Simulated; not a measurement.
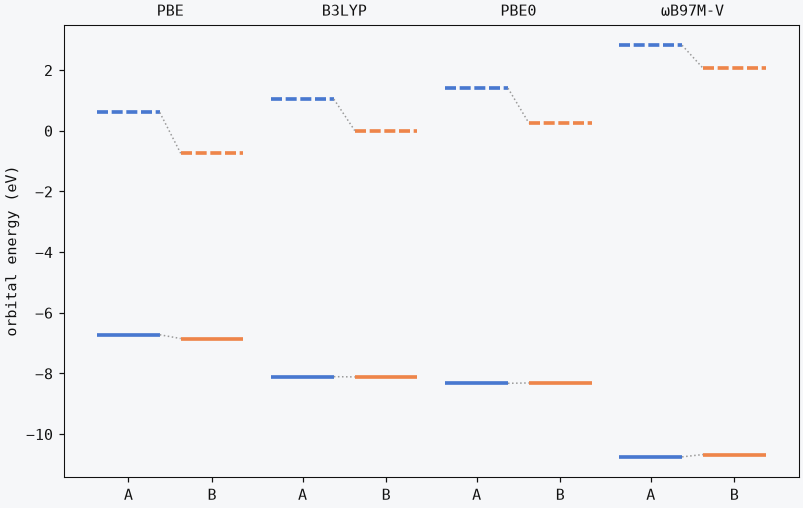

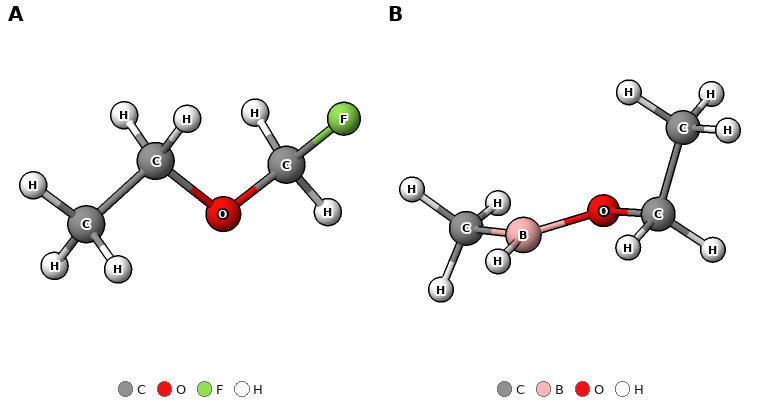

One change: A, C₃H₇FO (SMILES CCOCF), becomes B, C₃H₉BO (SMILES CBOCC). CH₂F (bound through C) on O is replaced by CH₄B (bound through B). HOMO (solid) and LUMO (dashed) computed in def2-TZVPP at PBE0-D4/def2-TZVP geometries, both minima by their frequencies, gas phase. Empty levels above zero depend strongly on the basis.

**What does the change do to HOMO and LUMO?**

PBE: the HOMO falls by 0.12 eV, the LUMO falls by 1.35 eV, and the separation goes from 7.33 to 6.11 eV. B3LYP: the HOMO hardly moves, the LUMO falls by 1.04 eV, and the separation goes from 9.15 to 8.12 eV. PBE0: the HOMO hardly moves, the LUMO falls by 1.15 eV, and the separation goes from 9.73 to 8.57 eV. ωB97M-V: the HOMO rises by 0.08 eV, the LUMO falls by 0.75 eV, and the separation goes from 13.57 to 12.74 eV.

**Do the functionals agree on the effect?**

Not on every direction; the HOMO shift lies between −0.12 and 0.08 eV and the LUMO shift between −1.35 and −0.75 eV, while the separations themselves differ by up to 6.6 eV between functionals.

Known limits of this run: one conformer of each flexible molecule.
